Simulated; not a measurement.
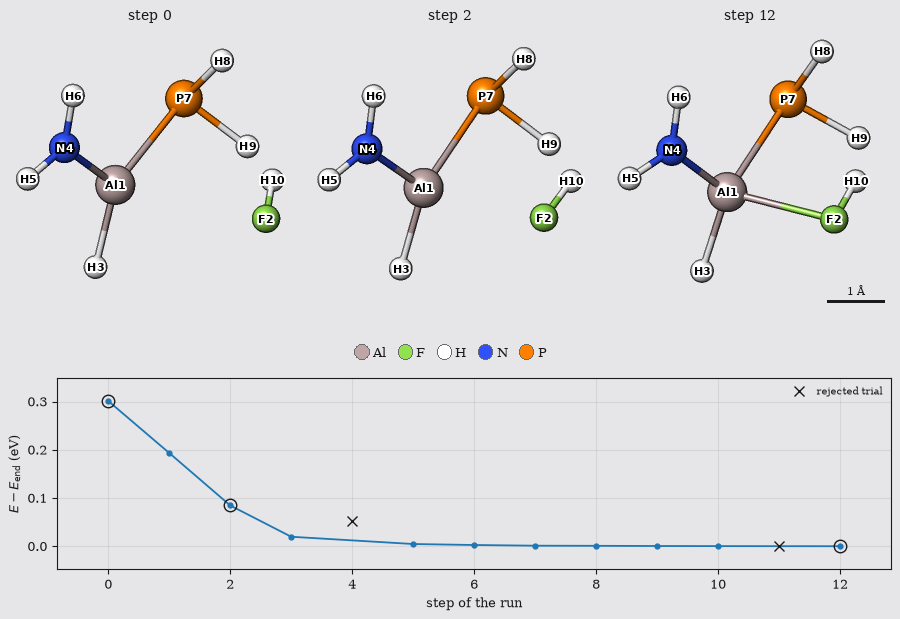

Frames of a relaxation of AlPNH$_{6}$F, marked on the history of the run. Style: ball-and-stick. Shown at a tilt.

The run was meant to prepare an end point of a later path (reaction) calculation, from a guessed geometry; whether the relaxed structure still is that end point isn't judged here.

All numbers below come from an electronic-structure code, RKS BLYP-D4/6-31G*. Settings: no spin polarisation; force threshold 0.03 eV/Å; at most 50 steps.

What happens along the run?

The atom that moves furthest after the best rigid fit is F2 (0.56 Å). By element the largest moves are F 0.56 Å, H 0.30 Å, Al 0.29 Å, N 0.15 Å, P 0.09 Å. Some distances before and after: Al1–F2 2.879 → 2.077 Å, Al1–H10 2.780 → 2.270 Å, Al1–P7 2.305 → 2.424 Å, F2–H10 0.942 → 0.987 Å. New bonds form, among them: Al1–F2 (2.88 → 2.08 Å). Bond angles that change, for instance: H3–Al1–P7 121.5° → 118.2°, N4–Al1–P7 116.4° → 113.5°, Al1–P7–H9 98.5° → 100.9°. The energy falls by 0.301 eV in 10 accepted moves (12 points after the start). The largest force component goes from 0.77 to 0.0082 eV/Å. The line search rejected the trial steps at points 4, 11 of the run, counted from 0. Cost: 24 s on 1 thread of Intel(R) Xeon(R) 6975P-C (Granite Rapids), with other jobs on the host, peak memory 0.16 GiB. From step 0 to 2: F2 moves most (0.39 Å), energy −0.217 eV. From step 2 to 12: H10 moves most (0.27 Å), energy −0.085 eV.

```
step  E − E(0), eV  largest force component, eV/Å      note
   0        0.0000                         0.7720          
   1       -0.1078                         1.0647          
   2       -0.2166                         0.7713          
   3       -0.2815                         0.3450          
   4       -0.2496                         0.4687  rejected
   5       -0.2966                         0.0801          
   6       -0.2986                         0.0614          
   7       -0.3001                         0.0572          
   8       -0.3003                         0.0988          
   9       -0.3007                         0.0363          
  10       -0.3010                         0.0150          
  11       -0.3008                         0.0412  rejected
  12       -0.3012                         0.0082
```
